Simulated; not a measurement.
# Single-point calculation of Sr2Tb

- system: Sr2Tb (Fd-3m, 12 atoms in the cell)
- method: DFT PBE, scalar-relativistic, plane waves, PAW; 4f electrons in the core of a trivalent norm-conserving potential

The structure was made by a generator, so it may or may not be a known phase. The run did not end well. Figures and captions count atoms from 1; the log counts them from 0 in places.

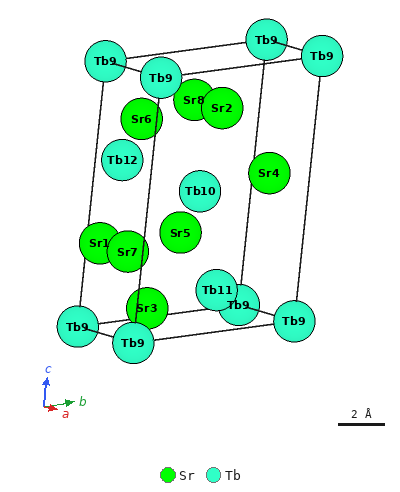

The structure (spheres-only view of the cell of the calculation, seen slightly off an axis; atoms are numbered from 1 in the order of the input). An atom can appear more than once, as a periodic image.

Input file:
```yaml
crystal:
  lattice:
    - [-5.1634664565, 0.0, -5.1634664565]
    - [-5.1634664565, -5.1634664565, 0.0]
    - [-10.326932913, 5.1634664565, 5.1634664565]
  atoms:
    - { symbol: Sr, position: [0.0625, 0.0625, 0.3125] }
    - { symbol: Sr, position: [0.5625, 0.5625, 0.8125] }
    - { symbol: Sr, position: [0.3125, 0.3125, 0.0625] }
    - { symbol: Sr, position: [0.8125, 0.8125, 0.5625] }
    - { symbol: Sr, position: [0.0625, 0.5625, 0.3125] }
    - { symbol: Sr, position: [0.5625, 0.0625, 0.8125] }
    - { symbol: Sr, position: [0.5625, 0.0625, 0.3125] }
    - { symbol: Sr, position: [0.0625, 0.5625, 0.8125] }
    - { symbol: Tb, position: [0.0, 0.0, 0.0] }
    - { symbol: Tb, position: [0.5, 0.5, 0.5] }
    - { symbol: Tb, position: [0.625, 0.625, 0.125] }
    - { symbol: Tb, position: [0.125, 0.125, 0.625] }
basis:
  ecutwfc: 690
kpoints:
  mp_grid: { grid: [6, 6, 6] }
hamiltonian:
  xc: pbe
  pseudopotentials:
    kind: paw
    paw: { Tb: "pseudopotentials/pbe/nc/lanthanide_3plus/Tb.nc.paw" }
scf:
  occupations: { method: gaussian, width: 0.2 }
  lower_state_search: "off"
output:
  forces: true
  stress: true
  eigenvalues: true
```

Machine: 1 thread of Intel Xeon @ 2.70GHz, 189 GiB of memory available, shared host.

Run as:
```bash
dft run input.yaml --threads 1 --pin off --max-ram 2560MiB --backend cpu --events-out ev --progress --plain --runs-dir out
```

The program's output:
```
Tb: read from a norm-conserving record beside PAW files; such a site has no one-centre terms, and under a hybrid no exact exchange with its core (scaled_semilocal), whatever hamiltonian.pseudopotentials.frozen_core_exchange says
Engine: dft, x86_64-unknown-linux-gnu
Pseudopotentials: kind: paw
Pseudopotential: Sr, paw, valence charge 10, recommended cutoff 420 eV (normal), Sr.paw
Pseudopotential: Tb, nc, valence charge 11, recommended cutoff 680.284656 eV (normal), [file]
Functional definition: PBE
  parameter kappa = 0.804
  parameter beta = 0.06672455060314922
  exchange = pbe_x(kappa = kappa, mu = beta*pi^2/3)
  correlation = pbe_c(beta = beta)
Crystal: 12 atoms, lattice volume = 550.661 Å³
Basis set: ecut = 690 eV, 22659 PW (Γ), exchange–correlation on 128×128×240 points (8 copies of the dense FFT grid, shifted against one another)
Bands: 75, of which v1, the nominal top of the filled ones, is band 62 counted from 1 (61 counted from 0)
Symmetry: 24 space group operations
Space group: Fd-3m (ITA 227), of the structure as read, at distance tolerance 8.2e-5 Å
k-points: 32 of 216
Non-local potential: Sr, projectors of the file, l = 0: 3, l = 1: 2, l = 2: 2
Non-local potential: Tb, projectors of the file, l = 0: 2, l = 1: 2, l = 2: 2, l = 3: 1
PAW form: soft (Blöchl's): semilocal exchange-correlation on the pseudo side does not see the compensation charge
PAW one-centre angular grid: Sr, 110 points (default); XC on 64 Gauss nodes
Initial density: superposition of atomic densities (chi_scale 0.1, normalization cell)
Initial wavefunctions: pseudopotential atomic-orbital guess
Functional: x = pbe(κ = 0.804, μ = 0.2195149727645171), c = pbe(β = 0.06672455060314922)
SCF iter   1: F=—  HF=-32990.960916 eV  |F-HF|=—  |Δ(HF+E_count)|=         —  Δρ=1.63e-2  dr2=7.94e0  ethr=3.10e-3  ⟨swp⟩=12.6  Hψ=12877  notcnv=0
preconditioner: auto → Kerker (q_TF=auto, 2.128 Å⁻¹)  [metal: Δε(μ)=0.002 eV  Ē_g=1.728 eV  σ=0.200 eV  W_gap=0.01  n_scr=98 (ndim 8)  ℏωp=8.4 eV  f_vac=0.000  D(μ)=26.10/eV (n_scr^D=232)]
SCF iter   2: F=—  HF=-32989.864286 eV  |F-HF|=—  |Δ(HF+E_count)|=    1.10e0  Δρ=9.04e-3  dr2=2.04e0  ethr=3.10e-3  ⟨swp⟩=3.4  Hψ=3181  notcnv=0  defer=4
SCF iter   3: F=—  HF=-32989.751571 eV  |F-HF|=—  |Δ(HF+E_count)|=   1.13e-1  Δρ=3.85e-3  dr2=4.77e-1  ethr=1.64e-3  ⟨swp⟩=4.0  Hψ=3938  notcnv=0
SCF iter   4: F=—  HF=-32989.704908 eV  |F-HF|=—  |Δ(HF+E_count)|=   4.67e-2  Δρ=1.44e-3  dr2=3.41e-2  ethr=3.85e-4  ⟨swp⟩=1.9  Hψ=3120  notcnv=0
SCF iter   5: F=—  HF=-32989.704164 eV  |F-HF|=—  |Δ(HF+E_count)|=   7.43e-4  Δρ=7.56e-4  dr2=1.48e-2  ethr=2.75e-5  ⟨swp⟩=2.2  Hψ=3709  notcnv=0
SCF iter   6: F=—  HF=-32989.702208 eV  |F-HF|=—  |Δ(HF+E_count)|=   1.96e-3  Δρ=3.06e-4  dr2=3.03e-3  ethr=1.19e-5  ⟨swp⟩=2.0  Hψ=2727  notcnv=0
SCF iter   7: F=—  HF=-32989.702102 eV  |F-HF|=—  |Δ(HF+E_count)|=   1.06e-4  Δρ=7.30e-5  dr2=7.03e-5  ethr=2.44e-6  ⟨swp⟩=2.9  Hψ=5077  notcnv=0
```

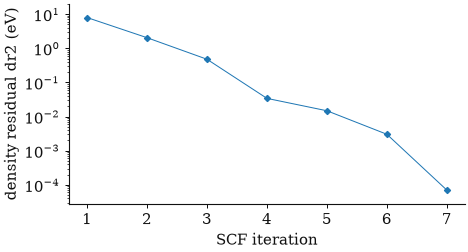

Convergence of the self-consistent field: density residual dr2 against the SCF iteration. The run ended after 7 iterations.

What the run reported:

| quantity | value |
| --- | --- |
| outcome | stopped at the time limit |
| space group (tolerance 0.01 Å) | Fd-3m (227) |
| wall time | 2 min |
| peak memory | 2.1 GiB |

What went wrong:

The run was cut off by its time limit, so the output is incomplete.
